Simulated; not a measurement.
## Geometry relaxation, with input and output: C2H4NSi

System: C2H4NSi, multiplicity 2.
Method: wB97X-V/def2-SVP, UKS.

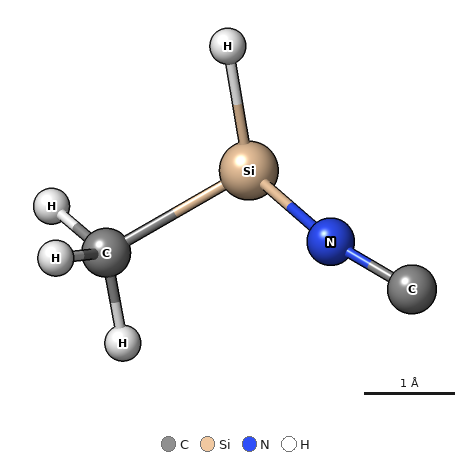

Figure 1. The structure as given in the input (ball-and-stick view, seen at a tilt). Bond lengths as drawn: C–H 1.09 Å, C–N 1.19 Å, C–Si 1.87 Å, H–Si 1.49 Å and N–Si 1.71 Å.

### Summary

```tsv
quantity	value
outcome	converged
total energy	−422.522810 hartree
basis functions	80
largest force	0.010 eV/Å
⟨S²⟩	0.752
SCF solution under orbital rotations	stable
dipole moment	3.63 D
hardware	1 thread of Arm Neoverse V1, 24 GiB of memory available, shared host
wall time	2.4 min
peak memory	0.31 GiB
```

### Input file
```yaml
crystal:
  periodic: [false, false, false]
  atoms:
    - {symbol: C, position_ang: [-0.230800, 0.936500, 1.233300]}
    - {symbol: Si, position_ang: [-0.019100, 0.717300, -0.606900]}
    - {symbol: N, position_ang: [0.147000, -0.951200, -0.966600]}
    - {symbol: C, position_ang: [-0.027700, -2.022300, -1.465700]}
    - {symbol: H, position_ang: [0.625000, 0.510600, 1.765400]}
    - {symbol: H, position_ang: [-1.138100, 0.442600, 1.585600]}
    - {symbol: H, position_ang: [-0.298200, 1.998600, 1.479400]}
    - {symbol: H, position_ang: [1.204500, 1.402700, -1.110500]}
basis:
  gaussian:
    orbitals: def2-SVP
total_charge: 0
magnetization:
  spin_polarized: true
  initial_magnetization: 1
hamiltonian:
  xc: {name: wB97X-V}
relax: {}
```

Launch command:
```bash
dft run run.yaml --threads 1 --pin off --max-ram 3480MiB --events-out events.jsonl --progress --plain --runs-dir runs
```

### The program's output
```
The last accepted step is kept in runs//last_step.txt (removed where the run ends without a failure and the disk answers)
Functional definition: wB97X-V
  name "wB97X-V"
  parameter omega = 0.3/bohr
  parameter cx = 0.167
  parameter cx1 = 0.603
  parameter cx2 = 1.194
  parameter css0 = 0.556
  parameter css1 = -0.257
  parameter cos0 = 1.219
  parameter cos1 = -1.850
  parameter b = 6.0
  parameter c = 0.01
  exchange = spin_sum(e_x_unif_sr(omega)*poly(b97_u_x, 1 - cx, cx1, cx2)) + cx*exact_x_sr(omega) + exact_x_lr(omega)
  correlation = spin_sum(e_c_pw_same_spin*poly(b97_u_same, css0, css1))
      + integral(e_c_pw_opposite_spin*poly(b97_u_opposite, cos0, cos1)) + vv10(b, c)
878 factors; integrals over basis functions are off by at most 4.4e-4 eV
293 factors; integrals over basis functions are off by at most 4.6e-7 eV
mean field evaluation 1: about -11493.9225 eV, gradient 2.6e1 eV
mean field evaluation 2: about -11495.3528 eV, gradient 2.1e1 eV
mean field evaluation 4: about -11497.3147 eV, gradient 1.4e0 eV
mean field evaluation 8: about -11497.3528 eV, gradient 5.0e-2 eV
mean field evaluation 16: about -11497.3529 eV, gradient 1.6e-4 eV
mean field -11497.35287903 eV, -422.5199251186 hartree, gradient 8.0e-5 eV, S^2 0.752804; 0 other end points of the search recorded, 0 dependent functions left out
the calculation of the forces begins
reference -11497.35287790 eV, -422.5199250771 hartree; 19, 18 occupied and 61, 62 virtual orbitals, 878 factors
relax step   1: F+E_penalty+E_count = -11497.35287903 eV  Δ(F+E_penalty+E_count) = +0.000e0 eV  max|allowed force component| = 2.274e0 eV/Å  Δτ_max = 0.0000 Å  (32 SCF iters, accepted)
these checks for a lower state are left out or cut short: starts, cluster_reference, orbital_swaps, neighbouring_geometries, increment
878 factors; integrals over basis functions are off by at most 4.4e-4 eV
293 factors; integrals over basis functions are off by at most 4.7e-7 eV
mean field -11497.39397997 eV, -422.5214355503 hartree, gradient 7.6e-5 eV, S^2 0.752545; 0 other end points of the search recorded, 0 dependent functions left out
the calculation of the forces begins
reference -11497.39397883 eV, -422.5214355086 hartree; 19, 18 occupied and 61, 62 virtual orbitals, 878 factors
relax step   2: F+E_penalty+E_count = -11497.39397997 eV  Δ(F+E_penalty+E_count) = -4.110e-2 eV  max|allowed force component| = 6.992e-1 eV/Å  Δτ_max = 0.0240 Å  (34 SCF iters, accepted)
these checks for a lower state are left out or cut short: starts, cluster_reference, orbital_swaps, neighbouring_geometries, increment
878 factors; integrals over basis functions are off by at most 4.5e-4 eV
293 factors; integrals over basis functions are off by at most 5.1e-7 eV
mean field -11497.41116817 eV, -422.5220672049 hartree, gradient 8.3e-5 eV, S^2 0.752340; 0 other end points of the search recorded, 0 dependent functions left out
the calculation of the forces begins
reference -11497.41116703 eV, -422.5220671632 hartree; 19, 18 occupied and 61, 62 virtual orbitals, 878 factors
relax step   3: F+E_penalty+E_count = -11497.41116817 eV  Δ(F+E_penalty+E_count) = -1.719e-2 eV  max|allowed force component| = 1.762e-1 eV/Å  Δτ_max = 0.0272 Å  (33 SCF iters, accepted)
these checks for a lower state are left out or cut short: starts, cluster_reference, orbital_swaps, neighbouring_geometries, increment
878 factors; integrals over basis functions are off by at most 4.5e-4 eV
293 factors; integrals over basis functions are off by at most 5.4e-7 eV
mean field evaluation 32: about -11497.4168 eV, gradient 6.1e-2 eV
mean field -11497.41682657 eV, -422.5222751474 hartree, gradient 7.2e-5 eV, S^2 0.752305; 0 other end points of the search recorded, 0 dependent functions left out
the calculation of the forces begins
reference -11497.41682544 eV, -422.5222751058 hartree; 19, 18 occupied and 61, 62 virtual orbitals, 878 factors
relax step   4: F+E_penalty+E_count = -11497.41682657 eV  Δ(F+E_penalty+E_count) = -5.658e-3 eV  max|allowed force component| = 2.482e-1 eV/Å  Δτ_max = 0.0228 Å  (33 SCF iters, accepted)
these checks for a lower state are left out or cut short: starts, cluster_reference, orbital_swaps, neighbouring_geometries, increment
878 factors; integrals over basis functions are off by at most 4.6e-4 eV
293 factors; integrals over basis functions are off by at most 6.1e-7 eV
mean field -11497.42470032 eV, -422.5225645026 hartree, gradient 1.1e-5 eV, S^2 0.752267; 0 other end points of the search recorded, 0 dependent functions left out
the calculation of the forces begins
reference -11497.42469920 eV, -422.5225644612 hartree; 19, 18 occupied and 61, 62 virtual orbitals, 878 factors
relax step   5: F+E_penalty+E_count = -11497.42470032 eV  Δ(F+E_penalty+E_count) = -7.874e-3 eV  max|allowed force component| = 4.495e-1 eV/Å  Δτ_max = 0.0618 Å  (37 SCF iters, accepted)
these checks for a lower state are left out or cut short: starts, cluster_reference, orbital_swaps, neighbouring_geometries, increment
878 factors; integrals over basis functions are off by at most 4.5e-4 eV
293 factors; integrals over basis functions are off by at most 6.1e-7 eV
mean field -11497.43054914 eV, -422.5227794427 hartree, gradient 1.6e-5 eV, S^2 0.752269; 0 other end points of the search recorded, 0 dependent functions left out
the calculation of the forces begins
reference -11497.43054803 eV, -422.5227794018 hartree; 19, 18 occupied and 61, 62 virtual orbitals, 878 factors
relax step   6: F+E_penalty+E_count = -11497.43054914 eV  Δ(F+E_penalty+E_count) = -5.849e-3 eV  max|allowed force component| = 8.205e-2 eV/Å  Δτ_max = 0.0421 Å  (35 SCF iters, accepted)
these checks for a lower state are left out or cut short: starts, cluster_reference, orbital_swaps, neighbouring_geometries, increment
878 factors; integrals over basis functions are off by at most 4.6e-4 eV
293 factors; integrals over basis functions are off by at most 6.2e-7 eV
mean field -11497.43092964 eV, -422.5227934258 hartree, gradient 7.0e-5 eV, S^2 0.752232; 0 other end points of the search recorded, 0 dependent functions left out
the calculation of the forces begins
reference -11497.43092853 eV, -422.5227933849 hartree; 19, 18 occupied and 61, 62 virtual orbitals, 878 factors
relax step   7: F+E_penalty+E_count = -11497.43092964 eV  Δ(F+E_penalty+E_count) = -3.805e-4 eV  max|allowed force component| = 4.752e-2 eV/Å  Δτ_max = 0.0215 Å  (33 SCF iters, accepted)
these checks for a lower state are left out or cut short: starts, cluster_reference, orbital_swaps, neighbouring_geometries, increment
878 factors; integrals over basis functions are off by at most 4.6e-4 eV
293 factors; integrals over basis functions are off by at most 6.2e-7 eV
mean field -11497.43125503 eV, -422.5228053836 hartree, gradient 7.3e-5 eV, S^2 0.752238; 0 other end points of the search recorded, 0 dependent functions left out
the calculation of the forces begins
reference -11497.43125392 eV, -422.5228053426 hartree; 19, 18 occupied and 61, 62 virtual orbitals, 878 factors
relax step   8: F+E_penalty+E_count = -11497.43125503 eV  Δ(F+E_penalty+E_count) = -3.254e-4 eV  max|allowed force component| = 1.586e-2 eV/Å  Δτ_max = 0.0251 Å  (32 SCF iters, accepted)
these checks for a lower state are left out or cut short: starts, cluster_reference, orbital_swaps, neighbouring_geometries, increment
878 factors; integrals over basis functions are off by at most 4.6e-4 eV
293 factors; integrals over basis functions are off by at most 6.2e-7 eV
mean field evaluation 64: about -11497.4314 eV, gradient 2.4e-5 eV
mean field -11497.43138513 eV, -422.5228101648 hartree, gradient 2.4e-5 eV, S^2 0.752240; 0 other end points of the search recorded, 0 dependent functions left out
the calculation of the forces begins
reference -11497.43138402 eV, -422.5228101238 hartree; 19, 18 occupied and 61, 62 virtual orbitals, 878 factors
relax step   9: F+E_penalty+E_count = -11497.43138513 eV  Δ(F+E_penalty+E_count) = -1.301e-4 eV  max|allowed force component| = 1.042e-2 eV/Å  Δτ_max = 0.0133 Å  (30 SCF iters, accepted)
these checks for a lower state are left out or cut short: starts, cluster_reference, orbital_swaps, neighbouring_geometries, increment
878 factors; integrals over basis functions are off by at most 4.6e-4 eV
293 factors; integrals over basis functions are off by at most 6.2e-7 eV
mean field -11497.43139336 eV, -422.5228104670 hartree, gradient 2.4e-5 eV, S^2 0.752245; 0 other end points of the search recorded, 0 dependent functions left out
the calculation of the forces begins
reference -11497.43139224 eV, -422.5228104260 hartree; 19, 18 occupied and 61, 62 virtual orbitals, 878 factors
relax step  10: F+E_penalty+E_count = -11497.43139336 eV  Δ(F+E_penalty+E_count) = -8.224e-6 eV  max|allowed force component| = 8.849e-3 eV/Å  Δτ_max = 0.0029 Å  (28 SCF iters, accepted)
```

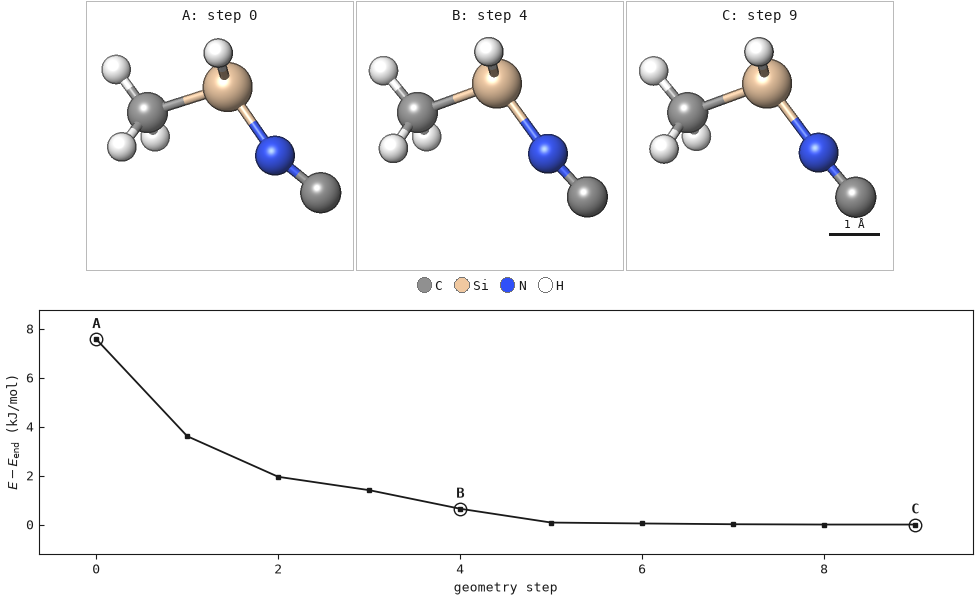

Figure 2. Frames of the relaxation (ball-and-stick view, seen at a tilt) above the curves, on which the letters mark them (the first geometry is step 0 here and step 1 in the log).

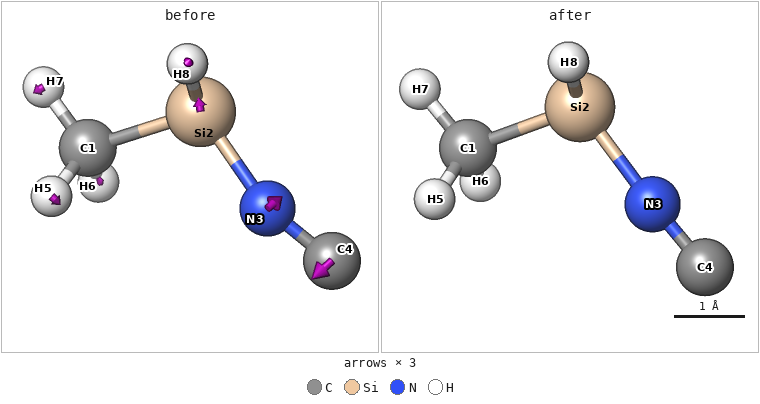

Figure 3. Before (left) and after (right) the relaxation, at one scale (ball-and-stick view, seen at a tilt). The pink arrows give the displacements, magnified 3 times. Over 9 geometry steps the energy falls by 7.58 kJ/mol. Largest force component: 2.3 eV/Å at the start, 0.0088 eV/Å at the end. C4 moves most after the best rigid fit: 0.14 Å. By element the largest moves are C 0.14 Å, N 0.11 Å, Si 0.07 Å, H 0.06 Å. Distances before and after: Si2–N3 1.715 → 1.763 Å, N3–C4 1.195 → 1.181 Å, C1–H5 1.094 → 1.104 Å, C1–Si2 1.865 → 1.874 Å. Among the angles that change: Si2–N3–C4 161.1° → 175.4°. (Atoms are counted from 1 in the order of the input.)

```
878 factors; integrals over basis functions are off by at most 4.6e-4 eV
293 factors; integrals over basis functions are off by at most 6.2e-7 eV
mean field -11497.43139336 eV, -422.5228104670 hartree, gradient 2.4e-5 eV, S^2 0.752245; 1 other end points of the search recorded, 0 dependent functions left out
the calculation of the forces begins
reference -11497.43139224 eV, -422.5228104260 hartree; 19, 18 occupied and 61, 62 virtual orbitals, 878 factors
Total energy: -11497.43139224 eV, -422.5228104260 hartree
Atom 0 at    -0.233246     0.934138     1.231124 Å, force     0.004989    -0.002646    -0.008849 eV/Å
Atom 1 at    -0.025106     0.785811    -0.625466 Å, force     0.000142     0.004489    -0.000470 eV/Å
Atom 2 at     0.067878    -0.925915    -1.037725 Å, force     0.001195    -0.003151    -0.000340 eV/Å
Atom 3 at     0.043387    -2.064111    -1.351472 Å, force    -0.000173     0.001802     0.000363 eV/Å
Atom 4 at     0.618655     0.453926     1.743158 Å, force    -0.000222     0.000286     0.002046 eV/Å
Atom 5 at    -1.160305     0.440667     1.563000 Å, force    -0.000632    -0.000172     0.000262 eV/Å
Atom 6 at    -0.273448     1.992985     1.532881 Å, force    -0.001007     0.002968     0.003043 eV/Å
Atom 7 at     1.224785     1.417299    -1.141500 Å, force    -0.004293    -0.003576     0.003946 eV/Å
Dipole moment:    -0.033230     0.662468     0.361490 e Å
```

### Trajectory as extended XYZ (Å, eV, eV/Å), 10 frames, from step=1 to step=10
```
8
Properties=species:S:1:pos:R:3:forces:R:3 step=1 energy=-11497.35288
C    -0.2308    0.9365    1.2333   -0.0388   0.0040  -0.1758
Si   -0.0191    0.7173   -0.6069    0.0469   1.2260   0.2687
N     0.1470   -0.9512   -0.9666   -0.3231  -2.2736  -1.0367
C    -0.0277   -2.0223   -1.4657    0.3258   0.9858   0.6337
H     0.6250    0.5106    1.7654    0.2673  -0.1390   0.1519
H    -1.1381    0.4426    1.5856   -0.2879  -0.1613   0.1348
H    -0.2982    1.9986    1.4794   -0.0254   0.3254   0.0920
H     1.2045    1.4027   -1.1105    0.0352   0.0328  -0.0685
8
Properties=species:S:1:pos:R:3:forces:R:3 step=2 energy=-11497.39398
C    -0.2337    0.9402    1.2394    0.0316  -0.0187  -0.0307
Si   -0.0036    0.7239   -0.6051   -0.0245   0.6992   0.1442
N     0.1427   -0.9661   -0.9819   -0.1597  -0.6029  -0.3609
C    -0.0312   -2.0314   -1.4664    0.1460  -0.0421   0.1400
H     0.6279    0.5126    1.7758    0.0642  -0.0325   0.0619
H    -1.1454    0.4370    1.5909   -0.0654  -0.0448   0.0138
H    -0.3070    2.0078    1.4925   -0.0039   0.0766   0.0162
H     1.2129    1.4110   -1.1314    0.0116  -0.0347   0.0155
8
Properties=species:S:1:pos:R:3:forces:R:3 step=3 energy=-11497.41117
C    -0.2322    0.9425    1.2391   -0.0135  -0.0124   0.0424
Si   -0.0161    0.7467   -0.6132    0.1072   0.0374   0.1030
N     0.1333   -0.9696   -0.9950   -0.1762   0.1673  -0.1236
C    -0.0173   -2.0485   -1.4512    0.0998  -0.1721   0.0536
H     0.6285    0.5006    1.7744   -0.0419   0.0207  -0.0460
H    -1.1504    0.4386    1.5846    0.0399   0.0247  -0.0100
H    -0.2988    2.0111    1.5063   -0.0020  -0.0494  -0.0125
H     1.2157    1.4135   -1.1309   -0.0134  -0.0162  -0.0069
8
Properties=species:S:1:pos:R:3:forces:R:3 step=4 energy=-11497.41683
C    -0.2340    0.9416    1.2386    0.0123   0.0057   0.0239
Si   -0.0137    0.7611   -0.6154    0.0626  -0.1747   0.0400
N     0.1238   -0.9635   -1.0027   -0.1682   0.2482  -0.0905
C    -0.0108   -2.0565   -1.4309    0.0939  -0.0598   0.0760
H     0.6271    0.4918    1.7662   -0.0422   0.0237  -0.0270
H    -1.1528    0.4360    1.5807    0.0461   0.0227  -0.0288
H    -0.2982    2.0077    1.5167    0.0034  -0.0543  -0.0117
H     1.2211    1.4168   -1.1393   -0.0079  -0.0116   0.0180
8
Properties=species:S:1:pos:R:3:forces:R:3 step=5 energy=-11497.42470
C    -0.2327    0.9396    1.2337   -0.0074   0.0094  -0.0035
Si   -0.0210    0.7877   -0.6241    0.0769  -0.3393  -0.0157
N     0.0957   -0.9419   -1.0242   -0.1450  -0.1154  -0.1189
C     0.0126   -2.0710   -1.3755    0.0807   0.4495   0.1728
H     0.6245    0.4692    1.7485   -0.0289   0.0166  -0.0202
H    -1.1551    0.4317    1.5605    0.0320   0.0221   0.0013
H    -0.2886    1.9989    1.5377    0.0004  -0.0527  -0.0213
H     1.2272    1.4205   -1.1426   -0.0088   0.0098   0.0054
8
Properties=species:S:1:pos:R:3:forces:R:3 step=6 energy=-11497.43055
C    -0.2318    0.9376    1.2332    0.0278  -0.0432   0.0218
Si   -0.0129    0.7797   -0.6206   -0.0820   0.0756  -0.0427
N     0.0611   -0.9287   -1.0443    0.0334   0.0287   0.0444
C     0.0296   -2.0650   -1.3629   -0.0062  -0.0457  -0.0164
H     0.6279    0.4773    1.7513   -0.0122   0.0070   0.0109
H    -1.1496    0.4258    1.5638    0.0050   0.0037  -0.0050
H    -0.2960    1.9966    1.5317    0.0070  -0.0102  -0.0200
H     1.2343    1.4115   -1.1382    0.0273  -0.0160   0.0070
8
Properties=species:S:1:pos:R:3:forces:R:3 step=7 energy=-11497.43093
C    -0.2319    0.9304    1.2287   -0.0079   0.0475   0.0133
Si   -0.0238    0.7923   -0.6284    0.0072  -0.0428   0.0356
N     0.0622   -0.9202   -1.0365    0.0029  -0.0103  -0.0264
C     0.0382   -2.0600   -1.3439   -0.0035  -0.0120  -0.0050
H     0.6233    0.4598    1.7449   -0.0020   0.0015  -0.0249
H    -1.1550    0.4291    1.5611    0.0048   0.0072  -0.0142
H    -0.2826    1.9898    1.5280   -0.0038  -0.0048   0.0255
H     1.2322    1.4136   -1.1400    0.0023   0.0137  -0.0039
8
Properties=species:S:1:pos:R:3:forces:R:3 step=8 energy=-11497.43125
C    -0.2346    0.9320    1.2302    0.0114   0.0157   0.0003
Si   -0.0286    0.7876   -0.6267   -0.0159  -0.0119   0.0061
N     0.0696   -0.9242   -1.0361    0.0048  -0.0086  -0.0102
C     0.0530   -2.0637   -1.3453   -0.0030  -0.0034  -0.0023
H     0.6119    0.4397    1.7398    0.0019   0.0059   0.0002
H    -1.1669    0.4507    1.5651   -0.0027  -0.0022  -0.0128
H    -0.2603    1.9912    1.5327    0.0002   0.0020   0.0125
H     1.2184    1.4215   -1.1456    0.0033   0.0024   0.0064
8
Properties=species:S:1:pos:R:3:forces:R:3 step=9 energy=-11497.43138
C    -0.2332    0.9338    1.2303   -0.0025   0.0072   0.0104
Si   -0.0264    0.7859   -0.6259   -0.0030  -0.0030  -0.0035
N     0.0687   -0.9257   -1.0385   -0.0008   0.0042   0.0041
C     0.0451   -2.0646   -1.3498   -0.0001  -0.0037  -0.0029
H     0.6177    0.4514    1.7420   -0.0001  -0.0012  -0.0001
H    -1.1614    0.4431    1.5631    0.0006  -0.0020  -0.0006
H    -0.2706    1.9927    1.5331   -0.0002  -0.0041  -0.0027
H     1.2229    1.4182   -1.1402    0.0060   0.0027  -0.0047
8
Properties=species:S:1:pos:R:3:forces:R:3 step=10 energy=-11497.43139
C    -0.2332    0.9341    1.2311    0.0050  -0.0026  -0.0088
Si   -0.0251    0.7858   -0.6255    0.0001   0.0045  -0.0005
N     0.0679   -0.9259   -1.0377    0.0012  -0.0032  -0.0003
C     0.0434   -2.0641   -1.3515   -0.0002   0.0018   0.0004
H     0.6187    0.4539    1.7432   -0.0002   0.0003   0.0020
H    -1.1603    0.4407    1.5630   -0.0006  -0.0002   0.0003
H    -0.2734    1.9930    1.5329   -0.0010   0.0030   0.0030
H     1.2248    1.4173   -1.1415   -0.0043  -0.0036   0.0039
```
